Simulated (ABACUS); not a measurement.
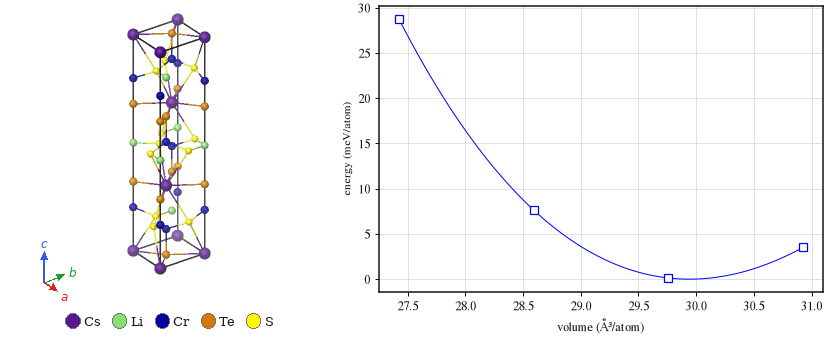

The picture above shows the energy against volume for CsLiCr₂Te₂S₃, space group R32 (No. 155) (cell built by us, not taken from a database). The conventional cell is drawn beside the plot.

Structure:
```xyz
9
Lattice="3.3193 1.9164 6.8798 -3.3193 1.9164 6.8798 0.0000 -3.8328 6.8798" Properties=species:S:1:pos:R:3 pbc="T T T"
Cs    0.0000    0.0000    0.0000
Li    0.0000    0.0000   10.3197
Cr    0.0000    0.0000   16.4802
Cr    0.0000    0.0000    4.1593
Te    0.0000    0.0000   14.0328
Te    0.0000    0.0000    6.6067
S    -2.4147    0.0000   10.3197
S     1.2074   -2.0912   10.3197
S     1.2074    2.0912   10.3197
```

Computed with ABACUS 3.10.1: DFT in plane waves or numerical atomic orbitals with pseudopotentials, collinear spins; energies at scaled volumes of the given cell, shape and fractions fixed, counted from the fit's minimum, third-order Birch-Murnaghan fit. Level: PBE, spin-orbit coupling, collinear spin.

- k mesh: 3×3×3
- occupations: Fermi–Dirac
- smearing width: 0.05 eV
- potentials: PseudoDojo NC FR 0.4 PBE standard
- wave cutoff: 1361 eV
- density cutoff: 5442 eV
- program settings: basis DZP

From this curve and the settings, what does the calculation give for the pressure at the same points?

The pressure falls from 3.97 GPa at volume 27.42 Å³/atom to −1.11 GPa at 30.93 Å³/atom, and changes sign near 30.0 Å³/atom.

| volume (Å³/atom) | pressure (GPa) |
| --- | --- |
| 27.42 | 3.97 |
| 28.59 | 1.90 |
| 29.76 | 0.23 |
| 30.93 | −1.11 |

Note: home made orbitals; shape and atomic fractions are frozen while scaling, which makes layered, chain and framework solids too stiff.

Cost: 4 of the runs behind this (PBE equation of state with spin-orbit coupling; inputs of 9 atoms) needed 4 to 5.5 min of wall time each, on 4 MPI ranks of Intel Xeon Platinum 8259CL (Skylake/Cascade Lake). The hosts were shared with other jobs, which can slow a run.
